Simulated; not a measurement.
```sh
dft run in.yaml --threads 2 --pin off --events-out ev --progress --plain --max-ram 4352MiB
```

```yaml
crystal:
  periodic: [false, false, false]
  atoms:
    - {symbol: F, position_ang: [0.951290, -0.827037, 1.670363]}
    - {symbol: C, position_ang: [0.321070, -0.343905, 0.679970]}
    - {symbol: Si, position_ang: [0.323006, 0.488227, -0.812578]}
    - {symbol: Cl, position_ang: [-1.595366, 0.682714, -1.537755]}
basis:
  gaussian: {orbitals: def2-TZVPP}
hamiltonian: {xc: {name: B3LYP}, dispersion: d4}
```

What structure does this define?

It has 4 atoms: 1 carbon, 1 chlorine, 1 fluorine and 1 silicon (CClFSi). The point group is Cs. All atoms lie on one plane. Coordination: 1 C bent; 1 Si bent.

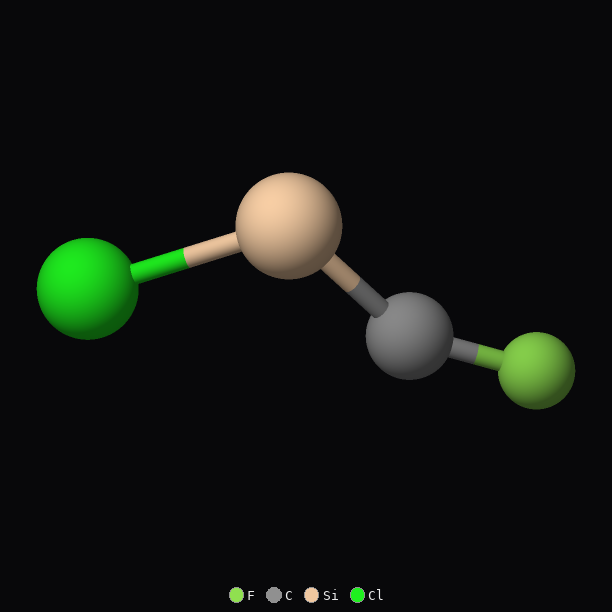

Time and hardware: the B3LYP-D4/def2-TZVPP run behind this (4 atoms in its input) took 0.9 s of wall time on 2 threads of Intel Xeon 6975P-C. The host was shared, so the time is rough. The program was a development build.
